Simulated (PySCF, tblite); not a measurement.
# C4H5B: changes of charge, electronic excitations, EPR parameters

What do calculations give for the changes of charge, electronic excitations, EPR parameters of C4H5B (`B1C=CC=C1`)?

Computed with tblite 0.8.0 and PySCF 2.14.0 and routines of our own; the level stands in each step. Atoms count from 0.

### 1 The system as given

10 atoms, charge 0, multiplicity 1; geometry from: start built from the parent or by distance geometry.

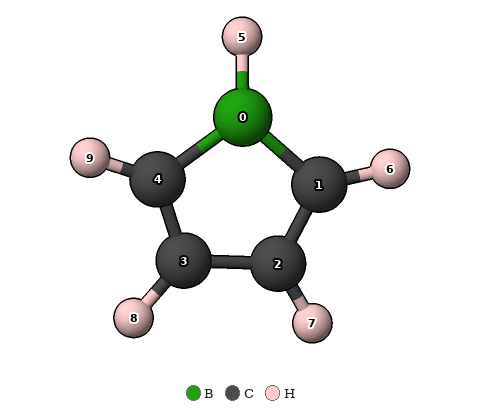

The starting geometry (boron green, carbon dark grey, hydrogen pink).

### 2 Optimising the geometry with GFN2-xTB

The job: settings as JSON, then the geometry in Å.

```
{"job": {"kind": "relax", "xc": "GFN2-xTB", "basis": "xTB"}, "charge": 0, "multiplicity": 1}
B     -0.050700     1.290400    -0.032800
C     -1.230200     0.250300    -0.227900
C     -0.661900    -0.950100    -0.160600
C      0.759500    -0.875600     0.005700
C      1.184800     0.357400     0.124700
H     -0.175100     2.370600     0.490100
H     -2.283000     0.470100    -0.349600
H     -1.209500    -1.866100    -0.253000
H      1.473600    -1.742500     0.095900
H      2.210200     0.704800     0.262400
```

Started as:

```bash
> OMP_NUM_THREADS=1 python redox_run.py task.json out
```

The driver reads the jobs from task.json and runs them one after another.

Standard output:

```text
step      E/eV     max force
  0    -333.09521    3.314
  1    -333.25119    2.105
  2    -333.31370    0.786
  3    -333.34212    0.490
  4    -333.35967    0.328
  5    -333.36848    0.221
  6    -333.37261    0.180
  7    -333.37531    0.154
  8    -333.37775    0.194
  9    -333.37972    0.121
 10    -333.38066    0.080
 11    -333.38102    0.072
 12    -333.38138    0.051
 13    -333.38178    0.057
 14    -333.38209    0.049
 15    -333.38228    0.037
 16    -333.38244    0.037
 17    -333.38268    0.047
 18    -333.38301    0.058
 19    -333.38335    0.047
 20    -333.38364    0.047
 21    -333.38394    0.049
 22    -333.38432    0.056
 23    -333.38480    0.066
 24    -333.38537    0.070
 25    -333.38602    0.079
 26    -333.38682    0.091
 27    -333.38771    0.096
 28    -333.38842    0.082
 29    -333.38878    0.045
 30    -333.38897    0.032
 31    -333.38912    0.034
 32    -333.38926    0.033
 33    -333.38933    0.023
 34    -333.38937    0.020
 35    -333.38940    0.020
 36    -333.38945    0.015
 37    -333.38948    0.016
 38    -333.38950    0.011
 39    -333.38952    0.012
 40    -333.38954    0.016
 41    -333.38957    0.017
 42    -333.38958    0.012
 43    -333.38959    0.004
```

The steps of the relaxation: (not every step is listed)

| step | energy from step 0 (eV) | largest force (eV/Å) |
| --- | --- | --- |
| 0 | 0.0000 | 3.3141 |
| 1 | -0.1560 | 2.1049 |
| 2 | -0.2185 | 0.7859 |
| 3 | -0.2469 | 0.4898 |
| 4 | -0.2645 | 0.3281 |
| 5 | -0.2733 | 0.2214 |
| 6 | -0.2774 | 0.1796 |
| 7 | -0.2801 | 0.1542 |
| 8 | -0.2825 | 0.1939 |
| 11 | -0.2858 | 0.0719 |
| 14 | -0.2869 | 0.0488 |
| 17 | -0.2875 | 0.0470 |
| 20 | -0.2884 | 0.0471 |
| 23 | -0.2896 | 0.0662 |
| 26 | -0.2916 | 0.0912 |
| 29 | -0.2936 | 0.0450 |
| 32 | -0.2940 | 0.0325 |
| 35 | -0.2942 | 0.0203 |
| 38 | -0.2943 | 0.0109 |
| 39 | -0.2943 | 0.0119 |
| 40 | -0.2943 | 0.0165 |
| 41 | -0.2944 | 0.0166 |
| 42 | -0.2944 | 0.0124 |
| 43 | -0.2944 | 0.0042 |

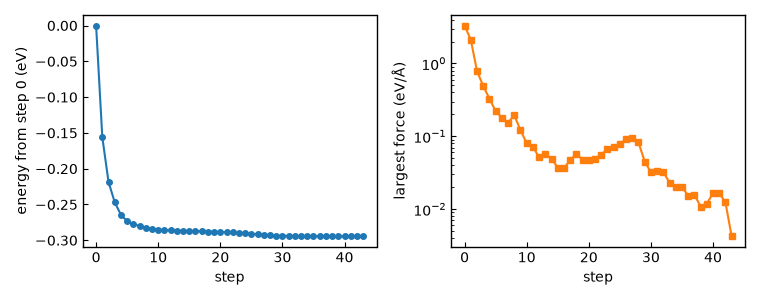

Energy and largest force along the relaxation.

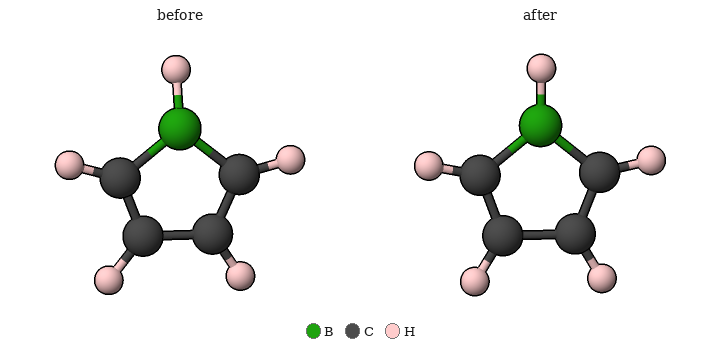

Before and after, at one scale.

Close pairs (by a distance rule), those that changed most:

| bond | before (Å) | after (Å) | change (Å) |
| --- | --- | --- | --- |
| C2–C3 | 1.433 | 1.488 | +0.055 |
| C3–H8 | 1.127 | 1.079 | -0.047 |
| B0–H5 | 1.207 | 1.165 | -0.042 |
| C3–C4 | 1.310 | 1.336 | +0.027 |
| B0–C4 | 1.556 | 1.576 | +0.020 |
| C4–H9 | 1.091 | 1.078 | -0.013 |
| B0–C1 | 1.585 | 1.575 | -0.009 |
| C2–H7 | 1.071 | 1.079 | +0.008 |

The final coordinates are the input of the step that follows.

### 3 Vibrational analysis with GFN2-xTB

The job: settings as JSON, then the geometry in Å.

```
{"job": {"kind": "ir", "xc": "GFN2-xTB", "basis": "xTB"}, "charge": 0, "multiplicity": 1}
B     -0.082610     1.303776     0.114907
C     -1.235515     0.260603    -0.138362
C     -0.674997    -0.951576    -0.187665
C      0.797216    -0.874456     0.011065
C      1.197587     0.388109     0.189174
H     -0.158568     2.461483     0.220338
H     -2.294480     0.421035    -0.260427
H     -1.172513    -1.895886    -0.348065
H      1.412706    -1.761070     0.003017
H      2.228940     0.657290     0.350964
```

Standard output:

```text
mode    cm-1     km/mol
  1     133.3      0.86
  2     371.9      0.01
  3     610.2     17.52
  4     690.2      0.41
  5     690.6      2.99
  6     788.3    170.36
  7     803.2      0.02
  8     822.3      0.21
  9     894.1     14.93
 10     897.8      0.00
 11     918.9      0.01
 12    1012.8      4.51
 13    1062.6     50.08
 14    1100.5      6.41
 15    1114.6      2.66
 16    1242.4      1.57
 17    1299.2     16.31
 18    1592.3     16.35
 19    1608.6      1.12
 20    2692.6    144.81
 21    3074.6     10.18
 22    3081.8     80.30
 23    3102.2    120.17
 24    3104.8      8.11
ZPE 195.648  H(298)-E 210.641  G(298)-E 126.008 kJ/mol  S 283.86 J/(mol K)
```

Which atoms move in the most intense modes:

| cm⁻¹ | km/mol | atoms |
| --- | --- | --- |
| 610 | 17.5 | H5 25 %, B0 23 %, H6 14 %, H9 14 % |
| 788 | 170.4 | B0 19 %, H5 17 %, H7 16 %, H8 15 % |
| 1063 | 50.1 | B0 40 %, H5 23 %, C1 11 %, C4 10 % |
| 1299 | 16.3 | C2 15 %, C3 15 %, H6 14 %, H9 14 % |
| 1592 | 16.4 | C4 25 %, C1 24 %, C3 24 %, C2 24 % |
| 2693 | 144.8 | H5 91 % |
| 3082 | 80.3 | H7 39 %, H8 36 % |
| 3102 | 120.2 | H9 60 %, H6 24 % |

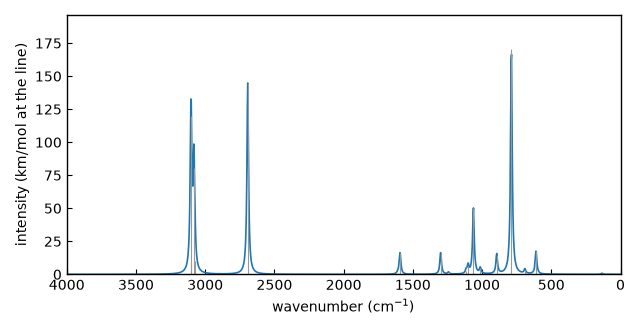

The infrared spectrum from these modes, unscaled. Lines are broadened to a width of 14 cm⁻¹ (Lorentzian).

### 4 Single point (C₄H₅B): PBE0-D3(BJ)/ma-def2-TZVP

Geometry: GFN2-xTB.

The job, as its differences from that of step 3:

```diff
@@ -1,2 +1,2 @@
-{"job": {"kind": "ir", "xc": "GFN2-xTB", "basis": "xTB"}, "charge": 0, "multiplicity": 1}
+{"job": {"kind": "sp", "xc": "PBE0", "basis": "ma-def2-TZVP", "d3": "d3bj", "grid": 2}, "charge": 0, "multiplicity": 1}
 B     -0.082610     1.303776     0.114907
```

Standard output:

```text
coarse grid: 8536 points
cycle   1  E = -180.0168276271  dE =  6.746e-01  |g| = 4.166e-01  |ddm| = 2.567e+00
cycle   2  E = -179.9898285087  dE =  2.700e-02  |g| = 5.246e-01  |ddm| = 8.565e-01
cycle   3  E = -180.0600347832  dE = -7.021e-02  |g| = 1.092e-01  |ddm| = 6.669e-01
cycle   4  E = -180.0627793362  dE = -2.745e-03  |g| = 4.356e-02  |ddm| = 9.740e-02
cycle   5  E = -180.0632867935  dE = -5.075e-04  |g| = 3.490e-03  |ddm| = 3.092e-02
cycle   6  E = -180.0632894445  dE = -2.651e-06  |g| = 7.594e-04  |ddm| = 5.938e-03
final grid: 82904 points
cycle   7  E = -180.0515527775  dE = -4.431e-05  |g| = 6.328e-03  |ddm| = 9.967e-02
cycle   8  E = -180.0515500170  dE =  2.760e-06  |g| = 7.060e-03  |ddm| = 1.391e-02
cycle   9  E = -180.0515631199  dE = -1.310e-05  |g| = 9.299e-04  |ddm| = 6.408e-03
cycle  10  E = -180.0515632744  dE = -1.545e-07  |g| = 5.529e-04  |ddm| = 1.102e-03
cycle  11  E = -180.0515633552  dE = -8.080e-08  |g| = 3.571e-05  |ddm| = 4.172e-04
cycle  12  E = -180.0515633554  dE = -2.804e-10  |g| = 1.327e-05  |ddm| = 6.370e-05
converged SCF energy = -180.0515633554
```

It took 5.7 s on 1 thread of Arm Neoverse V2, shared host; peak memory 0.61 GiB.

### 5 Single point (C4H5B+ (doublet)): PBE0-D3(BJ)/ma-def2-TZVP

Geometry: GFN2-xTB, that of another charge or spin state.

The job, as its differences from that of step 4:

```diff
@@ -1,2 +1,2 @@
-{"job": {"kind": "sp", "xc": "PBE0", "basis": "ma-def2-TZVP", "d3": "d3bj", "grid": 2}, "charge": 0, "multiplicity": 1}
+{"job": {"kind": "sp", "xc": "PBE0", "basis": "ma-def2-TZVP", "d3": "d3bj", "grid": 2}, "charge": 1, "multiplicity": 2}
 B     -0.082610     1.303776     0.114907
```

Standard output:

```text
final grid: 82904 points
cycle   1  E = -179.7050017387  dE = -9.893e-03  |g| = 2.298e-01  |ddm| = 4.354e-01
cycle   2  E = -179.7053677850  dE = -3.660e-04  |g| = 2.290e-01  |ddm| = 3.512e-01
cycle   3  E = -179.7328638053  dE = -2.750e-02  |g| = 1.068e-02  |ddm| = 1.810e-01
cycle   4  E = -179.7329135544  dE = -4.975e-05  |g| = 8.032e-03  |ddm| = 1.253e-02
cycle   5  E = -179.7329585282  dE = -4.497e-05  |g| = 1.778e-03  |ddm| = 7.092e-03
cycle   6  E = -179.7329683169  dE = -9.789e-06  |g| = 7.516e-04  |ddm| = 4.819e-03
cycle   7  E = -179.7329707350  dE = -2.418e-06  |g| = 1.706e-04  |ddm| = 3.265e-03
cycle   8  E = -179.7329708076  dE = -7.266e-08  |g| = 8.556e-05  |ddm| = 4.957e-04
cycle   9  E = -179.7329708156  dE = -8.000e-09  |g| = 1.906e-05  |ddm| = 1.478e-04
converged SCF energy = -179.7329708156
```

It took 10 s on 1 thread of Arm Neoverse V2, shared host; peak memory 0.64 GiB.

### 6 Geometry optimisation with GFN2-xTB

This step treats C₄H₅B+ (doublet), labelled `B1[CH][CH+]C=C1` (the label fixes atoms and charge, not where charge and spin sit).

The job: settings as JSON, then the geometry in Å.

```
{"job": {"kind": "relax", "xc": "GFN2-xTB", "basis": "xTB"}, "charge": 1, "multiplicity": 2}
B     -0.066400     1.297700     0.109600
C     -1.246200     0.269300    -0.161400
C     -0.657500    -0.959200    -0.184500
C      0.794700    -0.859800    -0.009500
C      1.194400     0.384300     0.200500
H     -0.169600     2.459800     0.211600
H     -2.294100     0.426900    -0.271400
H     -1.161100    -1.886900    -0.343000
H      1.421700    -1.767900     0.001800
H      2.219600     0.654600     0.356300
```

Standard output:

```text
step      E/eV     max force
  0    -319.57399    3.749
  1    -319.67315    1.833
  2    -319.71357    0.384
  3    -319.72009    0.319
  4    -319.72526    0.236
  5    -319.72740    0.115
  6    -319.72789    0.062
  7    -319.72815    0.050
  8    -319.72828    0.039
  9    -319.72834    0.023
 10    -319.72837    0.012
 11    -319.72838    0.013
 12    -319.72840    0.014
 13    -319.72841    0.013
 14    -319.72842    0.010
 15    -319.72843    0.007
 16    -319.76245    0.414
 17    -319.76883    0.223
 18    -319.77433    0.261
 19    -319.77817    0.179
 20    -319.78011    0.165
 21    -319.78251    0.167
 22    -319.78865    0.396
 23    -319.80248    0.779
 24    -319.82140    1.106
 25    -319.84032    0.905
 26    -319.87829    0.317
 27    -319.88612    0.271
 28    -319.90447    0.230
 29    -319.91268    0.188
 30    -319.91752    0.168
 31    -319.92058    0.170
 32    -319.92415    0.138
 33    -319.92609    0.095
 34    -319.92684    0.045
 35    -319.92704    0.032
 36    -319.92720    0.030
 37    -319.92754    0.064
 38    -319.92797    0.081
 39    -319.92832    0.062
 40    -319.92845    0.023
 41    -319.92848    0.012
 42    -319.92849    0.011
 43    -319.92850    0.011
 44    -319.92851    0.010
 45    -319.92852    0.005
```

Step by step: (not every step is listed)

| step | energy from step 0 (eV) | largest force (eV/Å) |
| --- | --- | --- |
| 0 | 0.0000 | 3.7487 |
| 1 | -0.0992 | 1.8327 |
| 2 | -0.1396 | 0.3842 |
| 3 | -0.1461 | 0.3190 |
| 4 | -0.1513 | 0.2359 |
| 5 | -0.1534 | 0.1147 |
| 6 | -0.1539 | 0.0615 |
| 7 | -0.1542 | 0.0502 |
| 8 | -0.1543 | 0.0394 |
| 11 | -0.1544 | 0.0126 |
| 14 | -0.1544 | 0.0105 |
| 17 | -0.1948 | 0.2232 |
| 20 | -0.2061 | 0.1654 |
| 23 | -0.2285 | 0.7792 |
| 26 | -0.3043 | 0.3167 |
| 29 | -0.3387 | 0.1879 |
| 32 | -0.3502 | 0.1377 |
| 35 | -0.3530 | 0.0322 |
| 38 | -0.3540 | 0.0812 |
| 40 | -0.3545 | 0.0225 |
| 41 | -0.3545 | 0.0118 |
| 42 | -0.3545 | 0.0110 |
| 43 | -0.3545 | 0.0106 |
| 44 | -0.3545 | 0.0099 |
| 45 | -0.3545 | 0.0051 |

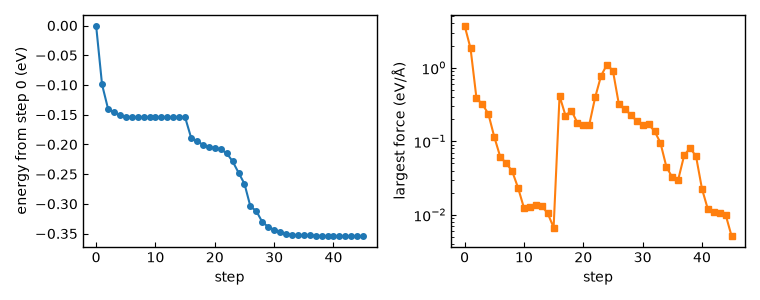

Energy and force, step by step.

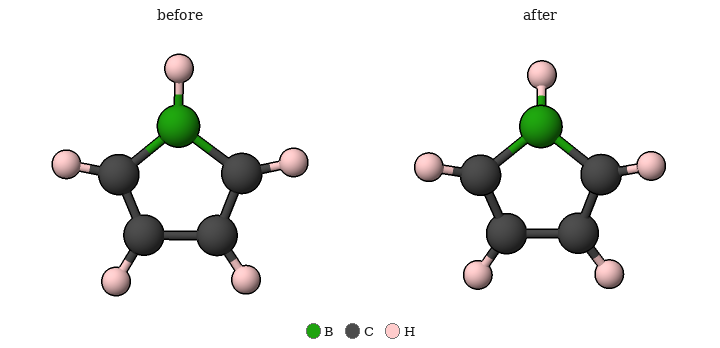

The geometry before (left) and after (right).

Close pairs (by a distance rule), those that changed most:

| bond | before (Å) | after (Å) | change (Å) |
| --- | --- | --- | --- |
| C3–C4 | 1.323 | 1.376 | +0.052 |
| B0–C1 | 1.588 | 1.559 | -0.029 |
| C2–C3 | 1.466 | 1.438 | -0.028 |
| C3–H8 | 1.104 | 1.082 | -0.022 |
| C2–H7 | 1.067 | 1.082 | +0.015 |
| C1–C2 | 1.362 | 1.376 | +0.013 |
| C1–H6 | 1.065 | 1.079 | +0.013 |
| B0–H5 | 1.171 | 1.161 | -0.010 |

The final coordinates are the input of the step that follows.

### 7 Harmonic vibrations with GFN2-xTB

The job: settings as JSON, then the geometry in Å.

```
{"job": {"kind": "ir", "xc": "GFN2-xTB", "basis": "xTB"}, "charge": 1, "multiplicity": 2}
B     -0.090128     1.266370     0.181651
C     -1.184033     0.310471    -0.384444
C     -0.659339    -0.931886    -0.112009
C      0.762915    -0.856387     0.084640
C      1.209756     0.437716    -0.052337
H     -0.242994     2.119498     0.953953
H     -2.171751     0.498481    -0.775326
H     -1.225305    -1.852638    -0.058368
H      1.385471    -1.713990     0.303381
H      2.241505     0.733156    -0.162016
```

Standard output:

```text
mode    cm-1     km/mol
  1     288.8      8.58
  2     309.7     29.31
  3     479.7     13.18
  4     642.3    133.67
  5     671.6      8.26
  6     721.1      6.74
  7     763.9     69.22
  8     823.2      6.44
  9     887.5     12.21
 10     887.5     11.19
 11     907.1      2.40
 12    1000.3      0.06
 13    1039.9      0.04
 14    1044.6     25.28
 15    1056.6      4.23
 16    1142.7     18.69
 17    1264.1     35.06
 18    1386.5     13.25
 19    1421.6     13.02
 20    2721.1      4.86
 21    3059.4      9.37
 22    3067.0     44.19
 23    3094.2     82.69
 24    3097.6      1.91
ZPE 190.074  H(298)-E 205.121  G(298)-E 117.707 kJ/mol  S 293.19 J/(mol K)
```

Which atoms move in the most intense modes:

| cm⁻¹ | km/mol | atoms |
| --- | --- | --- |
| 310 | 29.3 | C3 22 %, C2 22 %, H8 16 %, H7 16 % |
| 642 | 133.7 | H5 50 %, B0 33 % |
| 764 | 69.2 | H8 16 %, H7 16 %, H9 14 %, H6 14 % |
| 1045 | 25.3 | H9 23 %, H6 22 %, H8 14 %, H7 14 % |
| 1143 | 18.7 | H7 27 %, H8 27 %, C1 11 %, C4 11 % |
| 1264 | 35.1 | C3 21 %, C2 21 %, C4 16 %, C1 16 % |
| 3067 | 44.2 | H8 45 %, H7 41 % |
| 3094 | 82.7 | H9 49 %, H6 40 % |

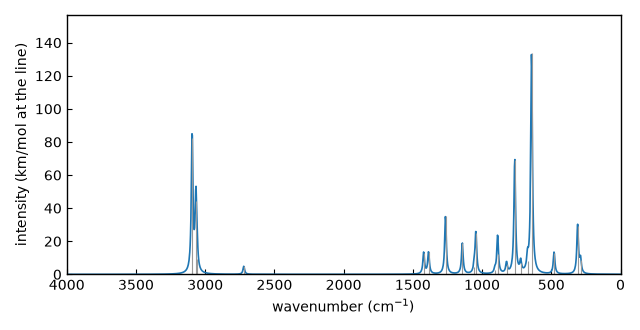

The infrared spectrum from these modes, unscaled. Lines are broadened to a width of 14 cm⁻¹ (Lorentzian).

### 8 Single point (C4H5B): PBE0-D3(BJ)/ma-def2-TZVP

Geometry: GFN2-xTB, that of another charge or spin state.

The job, as its differences from that of step 7:

```diff
@@ -1,2 +1,2 @@
-{"job": {"kind": "ir", "xc": "GFN2-xTB", "basis": "xTB"}, "charge": 1, "multiplicity": 2}
+{"job": {"kind": "sp", "xc": "PBE0", "basis": "ma-def2-TZVP", "d3": "d3bj", "grid": 2}, "charge": 0, "multiplicity": 1}
 B     -0.090128     1.266370     0.181651
```

Standard output:

```text
coarse grid: 8536 points
cycle   1  E = -180.0004317086  dE =  6.842e-01  |g| = 3.968e-01  |ddm| = 2.487e+00
cycle   2  E = -179.9703765568  dE =  3.006e-02  |g| = 5.231e-01  |ddm| = 8.053e-01
cycle   3  E = -180.0410414993  dE = -7.066e-02  |g| = 1.059e-01  |ddm| = 5.360e-01
cycle   4  E = -180.0435608145  dE = -2.519e-03  |g| = 4.493e-02  |ddm| = 1.095e-01
cycle   5  E = -180.0441011193  dE = -5.403e-04  |g| = 2.896e-03  |ddm| = 3.398e-02
cycle   6  E = -180.0441031266  dE = -2.007e-06  |g| = 4.175e-04  |ddm| = 4.448e-03
final grid: 82904 points
cycle   7  E = -180.0320950548  dE = -4.124e-05  |g| = 6.578e-03  |ddm| = 1.088e-01
cycle   8  E = -180.0320906535  dE =  4.401e-06  |g| = 7.664e-03  |ddm| = 1.453e-02
cycle   9  E = -180.0321060814  dE = -1.543e-05  |g| = 1.174e-03  |ddm| = 6.394e-03
cycle  10  E = -180.0321063739  dE = -2.925e-07  |g| = 5.590e-04  |ddm| = 1.239e-03
cycle  11  E = -180.0321064555  dE = -8.163e-08  |g| = 3.995e-05  |ddm| = 4.142e-04
cycle  12  E = -180.0321064558  dE = -2.475e-10  |g| = 2.952e-05  |ddm| = 9.567e-05
converged SCF energy = -180.0321064558
```

It took 5.8 s on 1 thread of Arm Neoverse V2, shared host; peak memory 0.59 GiB.

### 9 Single point (C4H5B+ (doublet), B1[CH][CH+]C=C1): PBE0-D3(BJ)/ma-def2-TZVP

Geometry: GFN2-xTB.

The job, as its differences from that of step 8:

```diff
@@ -1,2 +1,2 @@
-{"job": {"kind": "sp", "xc": "PBE0", "basis": "ma-def2-TZVP", "d3": "d3bj", "grid": 2}, "charge": 0, "multiplicity": 1}
+{"job": {"kind": "sp", "xc": "PBE0", "basis": "ma-def2-TZVP", "d3": "d3bj", "grid": 2}, "charge": 1, "multiplicity": 2}
 B     -0.090128     1.266370     0.181651
```

Standard output:

```text
final grid: 82904 points
cycle   1  E = -179.7094271196  dE = -8.024e-03  |g| = 2.381e-01  |ddm| = 4.189e-01
cycle   2  E = -179.7076694450  dE =  1.758e-03  |g| = 2.461e-01  |ddm| = 3.364e-01
cycle   3  E = -179.7395357943  dE = -3.187e-02  |g| = 1.151e-02  |ddm| = 1.792e-01
cycle   4  E = -179.7395884812  dE = -5.269e-05  |g| = 9.218e-03  |ddm| = 1.299e-02
cycle   5  E = -179.7396515436  dE = -6.306e-05  |g| = 2.517e-03  |ddm| = 8.667e-03
cycle   6  E = -179.7396653135  dE = -1.377e-05  |g| = 8.261e-04  |ddm| = 5.334e-03
cycle   7  E = -179.7396681394  dE = -2.826e-06  |g| = 2.732e-04  |ddm| = 3.180e-03
cycle   8  E = -179.7396682908  dE = -1.514e-07  |g| = 1.328e-04  |ddm| = 6.284e-04
cycle   9  E = -179.7396683212  dE = -3.038e-08  |g| = 2.824e-05  |ddm| = 2.829e-04
cycle  10  E = -179.7396683229  dE = -1.698e-09  |g| = 1.163e-05  |ddm| = 6.761e-05
converged SCF energy = -179.7396683229
```

Wall time 11 s (1 thread of Arm Neoverse V2, shared host); peak memory 0.68 GiB.

### 10 Single point (C4H5B− (doublet)): PBE0-D3(BJ)/ma-def2-TZVP

Geometry: GFN2-xTB, that of another charge or spin state.

The job: settings as JSON, then the geometry in Å.

```
{"job": {"kind": "sp", "xc": "PBE0", "basis": "ma-def2-TZVP", "d3": "d3bj", "grid": 2}, "charge": -1, "multiplicity": 2}
B     -0.082610     1.303776     0.114907
C     -1.235515     0.260603    -0.138362
C     -0.674997    -0.951576    -0.187665
C      0.797216    -0.874456     0.011065
C      1.197587     0.388109     0.189174
H     -0.158568     2.461483     0.220338
H     -2.294480     0.421035    -0.260427
H     -1.172513    -1.895886    -0.348065
H      1.412706    -1.761070     0.003017
H      2.228940     0.657290     0.350964
```

Standard output:

```text
final grid: 82904 points
cycle   1  E = -180.0451587127  dE =  1.644e-02  |g| = 2.807e-01  |ddm| = 1.027e+00
cycle   2  E = -180.0169066787  dE =  2.825e-02  |g| = 3.680e-01  |ddm| = 1.064e+00
cycle   3  E = -180.0922701677  dE = -7.536e-02  |g| = 1.971e-02  |ddm| = 4.082e-01
cycle   4  E = -180.0924775564  dE = -2.074e-04  |g| = 9.503e-03  |ddm| = 3.969e-02
cycle   5  E = -180.0925311516  dE = -5.360e-05  |g| = 4.014e-03  |ddm| = 1.451e-02
cycle   6  E = -180.0925403969  dE = -9.245e-06  |g| = 1.433e-03  |ddm| = 5.377e-03
cycle   7  E = -180.0925422985  dE = -1.902e-06  |g| = 4.462e-04  |ddm| = 2.889e-03
cycle   8  E = -180.0925427561  dE = -4.576e-07  |g| = 1.279e-04  |ddm| = 1.804e-03
cycle   9  E = -180.0925428174  dE = -6.125e-08  |g| = 4.453e-05  |ddm| = 6.875e-04
cycle  10  E = -180.0925428242  dE = -6.793e-09  |g| = 1.007e-05  |ddm| = 2.876e-04
converged SCF energy = -180.0925428242
```

It took 11 s on 1 thread of Arm Neoverse V2, shared host; peak memory 0.65 GiB.

[end of part 1 of 4]
